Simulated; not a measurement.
## Geometry relaxation, with input and output: H2O

- system: H2O, SMILES O
- method: B3LYP/def2-SVP, RKS

The geometry comes from this level: PBE0-D4/def2-TZVP. Figures and captions count atoms from 1; the log counts them from 0 in places.

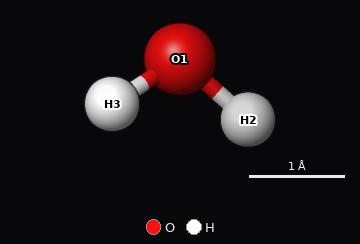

**Figure 1.** The starting structure (ball-and-stick view, seen at a tilt; atoms are numbered from 1 in the order of the input). Bond lengths as drawn: H–O 0.96 Å.

### Key numbers

```csv
quantity,value
outcome,converged
total energy,−76.358316 hartree
basis functions,24
largest force,0.001 eV/Å
SCF solution under orbital rotations,stable
dipole moment,2.00 D
hardware,"1 thread of Arm Neoverse V1, 24 GiB of memory available, shared host"
wall time,1.2 s
peak memory,0.082 GiB
```

### Input
```yaml
crystal:
  periodic: [false, false, false]
  atoms:
    - {symbol: O, position_ang: [-0.302700, 0.200200, -0.140600]}
    - {symbol: H, position_ang: [0.466500, 0.548400, 0.315300]}
    - {symbol: H, position_ang: [-0.163800, -0.748600, -0.174700]}
basis:
  gaussian: {orbitals: def2-SVP}
hamiltonian: {xc: {name: B3LYP}}
relax: {}
```

Run as:
```bash
dft run input.yaml --threads 1 --pin off --max-ram 3480MiB --events-out events.jsonl --progress --plain --runs-dir runs
```

### What the program printed
```
The last accepted step is kept in runs//last_step.txt (removed where the run ends without a failure and the disk answers)
Functional definition: B3LYP
  name "B3LYP"
  parameter a0 = 0.2
  parameter ax = 0.72
  parameter ac = 0.81
  exchange = (1 - a0 - ax)*slater_x + ax*b88_x + a0*exact_x
  correlation = (1 - ac)*vwn_rpa_c + ac*lyp_c
249 factors; integrals over basis functions are off by at most 6.0e-4 eV
mean field evaluation 1: about -2073.9869 eV, gradient 4.8e1 eV
mean field evaluation 2: about -2070.1051 eV, gradient 6.7e1 eV
mean field evaluation 4: about -2077.8116 eV, gradient 1.4e-1 eV
mean field evaluation 8: about -2077.8111 eV, gradient 9.9e-5 eV
mean field -2077.81109256 eV, -76.3581492605 hartree, gradient 1.3e-5 eV, S^2 0.000000; 0 other end points of the search recorded, 0 dependent functions left out
the calculation of the forces begins
reference -2077.81120578 eV, -76.3581534214 hartree; 5, 5 occupied and 19, 19 virtual orbitals, 249 factors
relax step   1: F+E_penalty+E_count = -2077.81109256 eV  Δ(F+E_penalty+E_count) = +0.000e0 eV  max|allowed force component| = 4.624e-1 eV/Å  Δτ_max = 0.0000 Å  (20 SCF iters, accepted)
these checks for a lower state are left out or cut short: starts, cluster_reference, orbital_swaps, neighbouring_geometries, increment
249 factors; integrals over basis functions are off by at most 6.3e-4 eV
mean field evaluation 16: about -2077.8143 eV, gradient 5.5e-6 eV
mean field -2077.81434990 eV, -76.3582689658 hartree, gradient 1.8e-5 eV, S^2 0.000000; 0 other end points of the search recorded, 0 dependent functions left out
the calculation of the forces begins
reference -2077.81446441 eV, -76.3582731738 hartree; 5, 5 occupied and 19, 19 virtual orbitals, 249 factors
relax step   2: F+E_penalty+E_count = -2077.81434990 eV  Δ(F+E_penalty+E_count) = -3.257e-3 eV  max|allowed force component| = 1.975e-1 eV/Å  Δτ_max = 0.0051 Å  (21 SCF iters, accepted)
these checks for a lower state are left out or cut short: starts, cluster_reference, orbital_swaps, neighbouring_geometries, increment
249 factors; integrals over basis functions are off by at most 6.8e-4 eV
mean field -2077.81550479 eV, -76.3583114071 hartree, gradient 1.9e-5 eV, S^2 0.000000; 0 other end points of the search recorded, 0 dependent functions left out
the calculation of the forces begins
reference -2077.81562029 eV, -76.3583156515 hartree; 5, 5 occupied and 19, 19 virtual orbitals, 249 factors
relax step   3: F+E_penalty+E_count = -2077.81550479 eV  Δ(F+E_penalty+E_count) = -1.155e-3 eV  max|allowed force component| = 1.502e-2 eV/Å  Δτ_max = 0.0063 Å  (20 SCF iters, accepted)
these checks for a lower state are left out or cut short: starts, cluster_reference, orbital_swaps, neighbouring_geometries, increment
249 factors; integrals over basis functions are off by at most 6.8e-4 eV
mean field -2077.81551206 eV, -76.3583116743 hartree, gradient 2.0e-5 eV, S^2 0.000000; 0 other end points of the search recorded, 0 dependent functions left out
the calculation of the forces begins
reference -2077.81562752 eV, -76.3583159174 hartree; 5, 5 occupied and 19, 19 virtual orbitals, 249 factors
relax step   4: F+E_penalty+E_count = -2077.81551206 eV  Δ(F+E_penalty+E_count) = -7.270e-6 eV  max|allowed force component| = 4.769e-4 eV/Å  Δτ_max = 0.0006 Å  (15 SCF iters, accepted)
249 factors; integrals over basis functions are off by at most 6.8e-4 eV
mean field evaluation 32: about -2074.0106 eV, gradient 4.7e1 eV
```

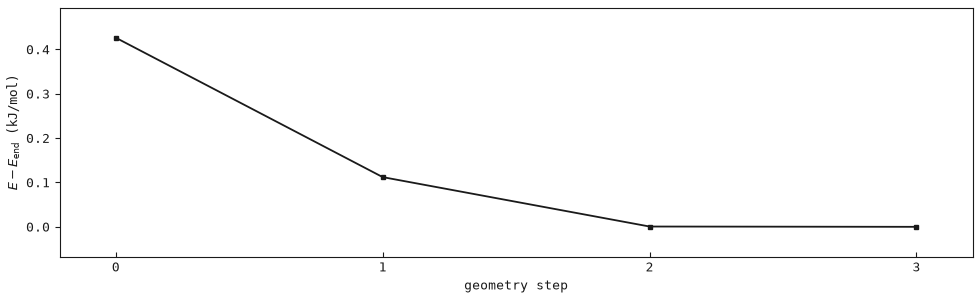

**Figure 2.** Progress of the relaxation, step by step (the first geometry is step 0 here and step 1 in the log). Over 3 geometry steps the energy falls by 0.43 kJ/mol. Largest force component: 0.46 eV/Å at the start, 0.00048 eV/Å at the end. The atom that moves furthest after the best rigid fit is O1 (0.012 Å). Largest moves by element: O 0.012 Å, H 0.007 Å. Among the contacts that change: O1–H2 0.960 → 0.967 Å. (Atoms are counted from 1 in the order of the input.)

```
mean field -2077.81551206 eV, -76.3583116743 hartree, gradient 2.0e-5 eV, S^2 0.000000; 1 other end points of the search recorded, 0 dependent functions left out
the calculation of the forces begins
reference -2077.81562752 eV, -76.3583159174 hartree; 5, 5 occupied and 19, 19 virtual orbitals, 249 factors
Total energy: -2077.81562752 eV, -76.3583159174 hartree
Atom 0 at    -0.311717     0.206181    -0.144786 Å, force    -0.000091     0.000044    -0.000044 eV/Å
Atom 1 at     0.469139     0.541576     0.315942 Å, force     0.000273     0.000433     0.000197 eV/Å
Atom 2 at    -0.157423    -0.747756    -0.171155 Å, force    -0.000182    -0.000477    -0.000153 eV/Å
Dipole moment:     0.324599    -0.214701     0.150770 e Å
```

### Trajectory as extended XYZ (Å, eV, eV/Å), 4 frames, from step=1 to step=4
```
3
Properties=species:S:1:pos:R:3:forces:R:3 step=1 energy=-2077.81109
O    -0.3027    0.2002   -0.1406   -0.4624   0.3079  -0.2145
H     0.4665    0.5484    0.3153    0.3025  -0.0058   0.1629
H    -0.1638   -0.7486   -0.1747    0.1599  -0.3021   0.0517
3
Properties=species:S:1:pos:R:3:forces:R:3 step=2 energy=-2077.81435
O    -0.3067    0.2028   -0.1424   -0.1975   0.1310  -0.0917
H     0.4685    0.5471    0.3162    0.1058  -0.0506   0.0514
H    -0.1618   -0.7499   -0.1738    0.0916  -0.0804   0.0403
3
Properties=species:S:1:pos:R:3:forces:R:3 step=3 energy=-2077.81551
O    -0.3115    0.2061   -0.1447    0.0060  -0.0041   0.0028
H     0.4693    0.5421    0.3161   -0.0093  -0.0109  -0.0063
H    -0.1577   -0.7482   -0.1714    0.0033   0.0150   0.0035
3
Properties=species:S:1:pos:R:3:forces:R:3 step=4 energy=-2077.81551
O    -0.3117    0.2062   -0.1448   -0.0001   0.0000   0.0000
H     0.4691    0.5416    0.3159    0.0003   0.0004   0.0002
H    -0.1574   -0.7478   -0.1712   -0.0002  -0.0005  -0.0002
```

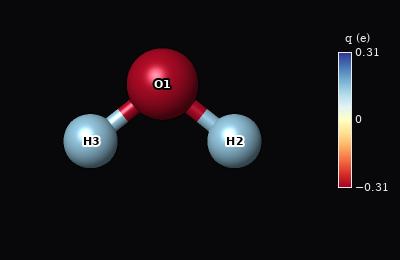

**Figure 3.** Mulliken charges, as the colour of each atom (ball-and-stick view, seen on its broad side; atoms are numbered from 1 in the order of the input). By element: O −0.29 and H +0.15 e.
